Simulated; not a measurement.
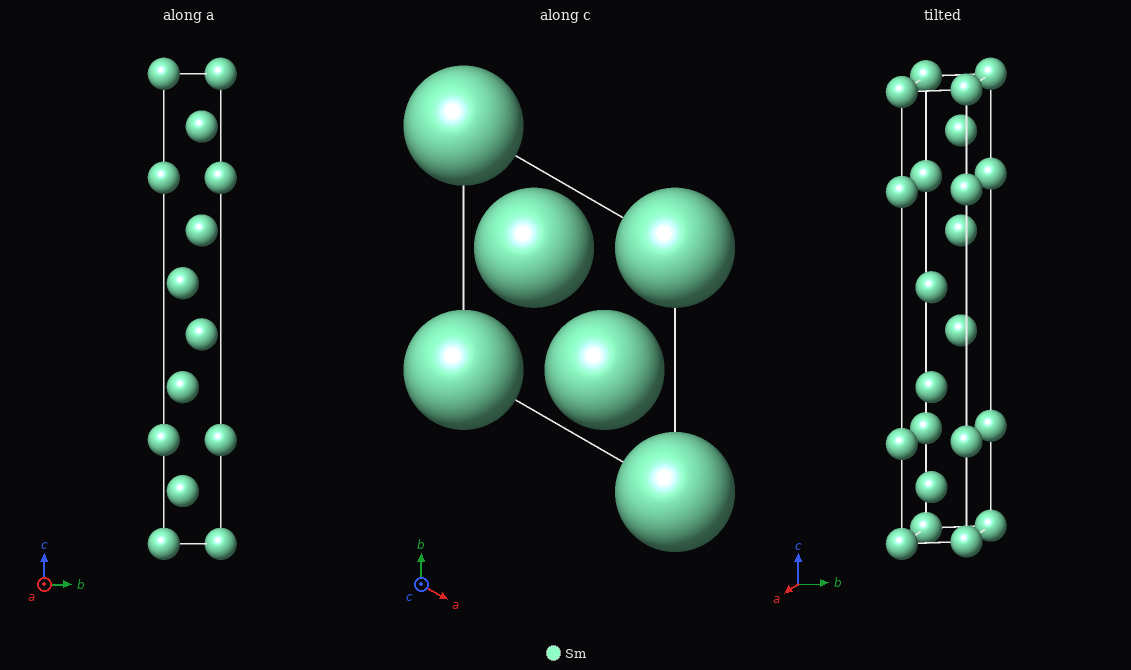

Shown here is a spheres-only view of the crystal, taken along the a axis, along the c axis and slightly off an axis. Lines trace the edges of the conventional unit cell.

Size of the cell: a = 3.84 Å, b = 3.84 Å, c = 27.47 Å, α = 90.00°, β = 90.00°, γ = 120.00°.

**Count the atoms in the cell.**

9 (samarium), counting shared atoms by their share.

**Which space group does it belong to?**

R-3m (No. 166), with Sm on 3a and Sm on 6c.

**What structure family is shown?**

Α-samarium (9R) type.

The structure was taken from a structure type known for this element. The cell was then strained or its atoms displaced on purpose. It was relaxed at fixed volume with DFT r2SCAN, scalar-relativistic, plane waves, PAW.

Cost: a run of the r2SCAN fixed-volume relaxation behind this (3 atoms in its input) needed 8.3 min of wall time on 4 threads (processor not recorded). The program was a development build.
